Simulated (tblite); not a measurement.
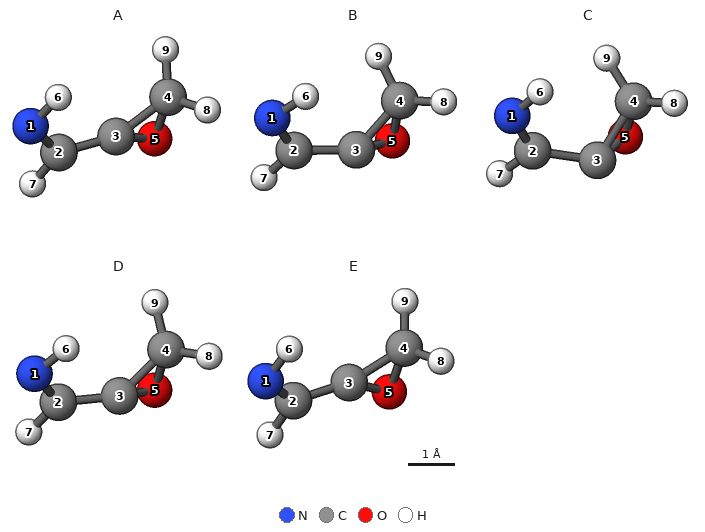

5 geometries from one relaxation of C3H4NO (multiplicity 2), in shuffled order. Style: ball-and-stick. Shown from a free direction.

Computed with tblite 0.8.0, GFN2-xTB geometry optimisation, gas phase. 

Order the frames from highest to lowest energy.

Answer. C, B, D, A, E. They are steps 0, 7, 12, 16, 39, at +84.9 kJ/mol, +28.7 kJ/mol, +15.6 kJ/mol, +4.84 kJ/mol relative to the last. H9 moves most after the best rigid fit: 0.83 Å. By element the largest moves are H 0.83 Å, C 0.71 Å, N 0.46 Å, O 0.10 Å. Some distances before and after: C2–C3 1.473 → 1.373 Å, C3–C4 1.528 → 1.438 Å, C4–O5 1.389 → 1.442 Å, C3–O5 1.379 → 1.335 Å. Among the angles between lasting bonds that change: C2–C3–C4 112.7° → 155.0°, C2–C3–O5 122.3° → 142.5°, C2–N1–H6 123.2° → 113.6°. The energy falls by 84.9 kJ/mol in 39 geometry steps.

The GFN2-xTB geometry optimisation behind this (9 atoms in its input) took 0.09 s (wall time) on one thread of Arm Neoverse V2, with a peak memory of 0.17 GiB. The host was shared with other jobs, which can slow a run.
